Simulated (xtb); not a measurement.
# Run report: CH₅ClN₂W, frequency calculation (part 1 of 2)

CH₅ClN₂W, computed with GFN2-xTB (xtb 6.7.1 later snapshot).

The geometry was optimised with GFN2-xTB.

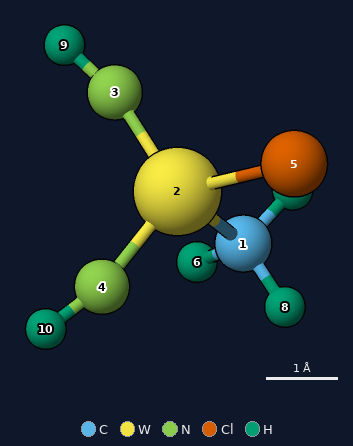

Fig. 1: The structure as given in the input (ball-and-stick view, seen at a tilt; atoms are numbered from 1 in the order of the input). Sticks mark near contacts. Bond lengths as drawn: Cl–W 2.20 Å, C–H 1.10 to 1.11 Å, C–W 2.20 Å, H–N 1.02 Å and N–W 1.78 Å.

## Input (start.xyz)
```
10
CH5ClN2W
C     -1.43125     0.07995    -0.34922
W      0.69457     0.38117     0.14895
N      0.79571    -0.43016     1.72794
N      1.48549    -0.55069    -1.14248
Cl     0.99388     2.55653     0.12973
H     -1.80129    -0.95221    -0.39494
H     -2.05216     0.60892     0.39652
H     -1.63610     0.53643    -1.33468
H      1.01330    -1.05260     2.50736
H      2.02126    -1.22853    -1.68626
```

## File detailed.inp
```
$chrg 0
$spin 0
$hess
   modify mass: 6,2.0141
   modify mass: 7,2.0141
   modify mass: 8,2.0141
   modify mass: 9,2.0141
   modify mass: 10,2.0141
$end
```

Run as:
```bash
xtb start.xyz -I detailed.inp --hess -P 1 | tee run.log
```

## Output
```
* xtb version 6.7.1
   ID    Z sym.   atoms
    1    6 C      1
    2   74 W      2
    3    7 N      3, 4
    4   17 Cl     5
    5    1 H      6-10
mass of atom  6  changed to 2.0141000000000000
mass of atom  7  changed to 2.0141000000000000
mass of atom  8  changed to 2.0141000000000000
mass of atom  9  changed to 2.0141000000000000
mass of atom  10  changed to 2.0141000000000000

           -------------------------------------------------
          |                Calculation Setup                |
           -------------------------------------------------

          program call               : xtb start.xyz -I detailed.inp --hess -P 1
          coordinate file            : start.xyz
          omp threads                :                     1

           -------------------------------------------------
          |                 G F N 2 - x T B                 |
           -------------------------------------------------

      * Hamiltonian:
        H0-scaling (s, p, d)           1.850000    2.230000    2.230000
        zeta-weighting                 0.500000
      * Dispersion:
        s8                             2.700000
        a1                             0.520000
        a2                             5.000000
        s9                             5.000000
      * Repulsion:
        kExp                           1.500000    1.000000
        rExp                           1.000000
      * Coulomb:
        alpha                          2.000000
        third order                    shell-resolved
        anisotropic                    true
        a3                             3.000000
        a5                             4.000000
        cn-shift                       1.200000
        cn-exp                         4.000000
        max-rad                        5.000000

          ...................................................
          :                      SETUP                      :
          :.................................................:
          :  # basis functions                  37          :
          :  # atomic orbitals                  35          :
          :  # shells                           17          :
          :  # electrons                        32          :
          :  max. iterations                   250          :
          :  Hamiltonian                  GFN2-xTB          :
          :  restarted?                      false          :
          :  GBSA solvation                  false          :
          :  PC potential                    false          :
          :  electronic temp.          300.0000000     K    :
          :  accuracy                    1.0000000          :
          :  -> integral cutoff          0.2500000E+02      :
          :  -> integral neglect         0.1000000E-07      :
          :  -> SCF convergence          0.1000000E-05 Eh   :
          :  -> wf. convergence          0.1000000E-03 e    :
          :  Broyden damping             0.4000000          :
          :  net charge                          0          :
          :  unpaired electrons                  0          :
          ...................................................

 iter      E             dE          RMSdq      gap      omega  full diag
   1     -3.9636305 -0.396363E+01  0.301E+01    0.54       0.0  T
   2     -7.8243423 -0.386071E+01  0.361E+01    9.60       1.0  T
   3    -12.4199913 -0.459565E+01  0.220E+01    7.85       1.0  T
   4    -15.5534355 -0.313344E+01  0.147E+01    4.71       1.0  T
   5    -16.5068544 -0.953419E+00  0.105E+01    4.10       1.0  T
   6    -15.8800378  0.626817E+00  0.150E+01    4.83       1.0  T
   7    -15.5419276  0.338110E+00  0.168E+01    5.01       1.0  T
   8    -17.4870936 -0.194517E+01  0.678E+00    2.59       1.0  T
   9    -17.3604494  0.126644E+00  0.787E+00    2.85       1.0  T
  10    -17.3629247 -0.247534E-02  0.739E+00    1.60       1.0  T
  11    -17.4015626 -0.386379E-01  0.698E+00    1.72       1.0  T
  12    -17.5971145 -0.195552E+00  0.484E+00    2.00       1.0  T
  13    -17.6771933 -0.800788E-01  0.244E+00    2.07       1.0  T
  14    -17.6971387 -0.199454E-01  0.637E-01    2.17       1.0  T
  15    -17.6782273  0.189114E-01  0.170E+00    2.34       1.0  T
  16    -17.6931527 -0.149253E-01  0.838E-01    2.24       1.0  T
  17    -17.6984048 -0.525215E-02  0.261E-01    2.16       1.0  T
  18    -17.6981678  0.237011E-03  0.383E-01    2.14       1.0  T
  19    -17.6981853 -0.174607E-04  0.276E-01    2.13       1.0  T
  20    -17.6986089 -0.423632E-03  0.658E-02    2.15       1.0  T
  21    -17.6985596  0.493367E-04  0.950E-02    2.13       1.0  T
  22    -17.6985825 -0.229303E-04  0.739E-02    2.14       1.0  T
  23    -17.6986001 -0.176366E-04  0.533E-02    2.14       1.0  T
  24    -17.6986149 -0.147762E-04  0.239E-02    2.14       1.3  T
  25    -17.6986186 -0.367001E-05  0.291E-03    2.14      10.9  T
  26    -17.6986182  0.404782E-06  0.851E-03    2.14       3.7  T
  27    -17.6986185 -0.314187E-06  0.474E-03    2.14       6.7  T
  28    -17.6986186 -0.138205E-06  0.146E-03    2.14      21.7  T
  29    -17.6986186 -0.382703E-08  0.113E-03    2.14      28.0  T
  30    -17.6986186 -0.920875E-08  0.207E-04    2.14     152.6  T
  31    -17.6986186 -0.182727E-09  0.211E-05    2.14    1498.2  T

   *** convergence criteria satisfied after 31 iterations ***

         #    Occupation            Energy/Eh            Energy/eV
      -------------------------------------------------------------
         1        2.0000           -1.0992014             -29.9108
       ...           ...                  ...                  ...
        10        2.0000           -0.4452023             -12.1146
        11        2.0000           -0.4437360             -12.0747
        12        2.0000           -0.4130075             -11.2385
        13        2.0000           -0.3949030             -10.7459
        14        2.0000           -0.3902527             -10.6193
        15        2.0000           -0.3863868             -10.5141
        16        2.0000           -0.3633791              -9.8880 (HOMO)
        17                         -0.2846520              -7.7458 (LUMO)
        18                         -0.2478455              -6.7442
        19                         -0.2127742              -5.7899
        20                         -0.1748372              -4.7576
        21                         -0.1606324              -4.3710
       ...                                ...                  ...
        35                          0.9174642              24.9655
      -------------------------------------------------------------
                  HL-Gap            0.0787270 Eh            2.1423 eV
             Fermi-level           -0.3240156 Eh           -8.8169 eV

 SCC (total)                   0 d,  0 h,  0 min,  0.011 sec
 SCC setup                      ...        0 min,  0.000 sec (  0.584%)
 Dispersion                     ...        0 min,  0.000 sec (  0.376%)
 classical contributions        ...        0 min,  0.000 sec (  0.071%)
 integral evaluation            ...        0 min,  0.001 sec (  8.557%)
 iterations                     ...        0 min,  0.008 sec ( 75.252%)
 molecular gradient             ...        0 min,  0.002 sec ( 14.294%)
 printout                       ...        0 min,  0.000 sec (  0.743%)

         :::::::::::::::::::::::::::::::::::::::::::::::::::::
         ::                     SUMMARY                     ::
         :::::::::::::::::::::::::::::::::::::::::::::::::::::
         :: total energy             -17.554442761975 Eh    ::
         :: gradient norm              0.000044792619 Eh/a0 ::
         :: HOMO-LUMO gap              2.142271418330 eV    ::
         ::.................................................::
         :: SCC energy               -17.698599946328 Eh    ::
         :: -> isotropic ES            0.021806691749 Eh    ::
         :: -> anisotropic ES          0.005959966290 Eh    ::
         :: -> anisotropic XC          0.010011290812 Eh    ::
         :: -> dispersion             -0.007184569693 Eh    ::
         :: repulsion energy           0.144157184353 Eh    ::
         :: add. restraining           0.000000000000 Eh    ::
         :: total charge              -0.000000000000 e     ::
         :::::::::::::::::::::::::::::::::::::::::::::::::::::

           -------------------------------------------------
          |                Numerical Hessian                |
           -------------------------------------------------
step length          :   0.00500
SCC accuracy         :   0.30000
Hessian scale factor :   1.00000
frozen atoms in %    :   0.00000    0
RMS gradient         :   0.00004
estimated CPU  time      0.01 min

writing file <hessian>, containing the non-mass-weighted Hessian matrix in atomic units (Eₕ/Bohr²).

 projected vibrational frequencies (cm⁻¹)
eigval :       -0.00    -0.00    -0.00     0.00     0.00     0.00
eigval :       57.46   112.93   135.86   155.83   167.65   218.75
eigval :      320.87   360.11   397.15   468.41   468.75   478.03
eigval :      500.07   509.07   860.82   892.07   972.60  1056.12
eigval :     1071.24  2058.91  2105.27  2156.80  2435.78  2438.25
           -------------------------------------------------
          |                Property Printout                |
           -------------------------------------------------

    * Orbital Energies and Occupations

         #    Occupation            Energy/Eh            Energy/eV
      -------------------------------------------------------------
         1        2.0000           -1.0992015             -29.9108
       ...           ...                  ...                  ...
         4        2.0000           -0.5847242             -15.9112
         5        2.0000           -0.4978695             -13.5477
         6        2.0000           -0.4868321             -13.2474
         7        2.0000           -0.4826932             -13.1347
         8        2.0000           -0.4572757             -12.4431
         9        2.0000           -0.4537293             -12.3466
        10        2.0000           -0.4452024             -12.1146
        11        2.0000           -0.4437361             -12.0747
        12        2.0000           -0.4130076             -11.2385
        13        2.0000           -0.3949031             -10.7459
        14        2.0000           -0.3902528             -10.6193
        15        2.0000           -0.3863869             -10.5141
        16        2.0000           -0.3633791              -9.8880 (HOMO)
        17                         -0.2846522              -7.7458 (LUMO)
        18                         -0.2478457              -6.7442
        19                         -0.2127743              -5.7899
        20                         -0.1748373              -4.7576
        21                         -0.1606326              -4.3710
        22                          0.0198751               0.5408
        23                          0.0200377               0.5453
        24                          0.0321118               0.8738
        25                          0.0363867               0.9901
        26                          0.0462538               1.2586
        27                          0.0717116               1.9514
       ...                                ...                  ...
        35                          0.9174641              24.9655
      -------------------------------------------------------------
                  HL-Gap            0.0787270 Eh            2.1423 eV
             Fermi-level           -0.3240157 Eh           -8.8169 eV
```

Time and hardware: the xtb run behind this (10 atoms in its input) took 0.38 s (wall time) on one thread of Arm Neoverse V1. The host was shared with other jobs, which can slow a run.
